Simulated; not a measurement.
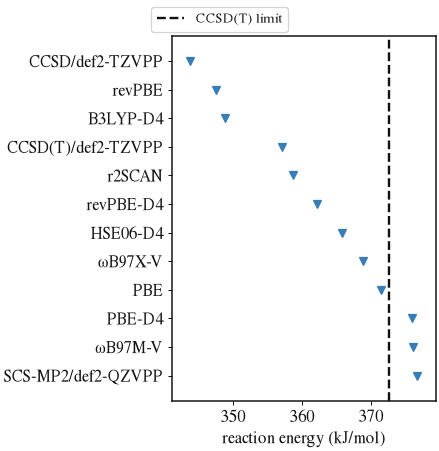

Electronic reaction energy of CHClF₂ (FC(F)Cl) → CHF₂ (F[CH]F) [doublet] + Cl ([Cl]) [doublet] (SMILES in brackets) at several levels (functionals in def2-TZVPP unless a basis is named), isolated molecules at PBE0-D4 triple-zeta geometries, minima by their frequencies, no zero-point or thermal terms. The line is frozen-core CCSD(T) at the basis limit (MP2 extrapolated from triple and quadruple zeta, plus CCSD(T) less MP2 in a smaller set). No dispersion term is added to revPBE, r2SCAN and PBE. The distance of CCSD/def2-TZVPP, CCSD(T)/def2-TZVPP and SCS-MP2/def2-QZVPP to the limit includes basis error. The limit lies 15.5 kJ/mol from CCSD(T)/def2-TZVPP, so the line itself is uncertain by a part of that.

Question: Which level comes closest to the line (CCSD(T) limit), and which misses most?

Answer: Closest PBE (371.5 kJ/mol), against 372.7 kJ/mol; farthest CCSD/def2-TZVPP (343.7 kJ/mol).

Question: Give the values.

Answer:
| level | kJ/mol | less CCSD(T) limit |
| --- | --- | --- |
| CCSD/def2-TZVPP | 343.7 | −29.0 |
| revPBE | 347.6 | −25.1 |
| B3LYP-D4 | 348.8 | −23.8 |
| CCSD(T)/def2-TZVPP | 357.1 | −15.5 |
| r2SCAN | 358.6 | −14.0 |
| revPBE-D4 | 362.2 | −10.5 |
| HSE06-D4 | 365.7 | −6.9 |
| ωB97X-V | 368.9 | −3.8 |
| PBE | 371.5 | −1.2 |
| PBE-D4 | 375.9 | 3.2 |
| ωB97M-V | 376.0 | 3.4 |
| SCS-MP2/def2-QZVPP | 376.7 | 4.1 |
| CCSD(T) limit | 372.7 | 0.0 |
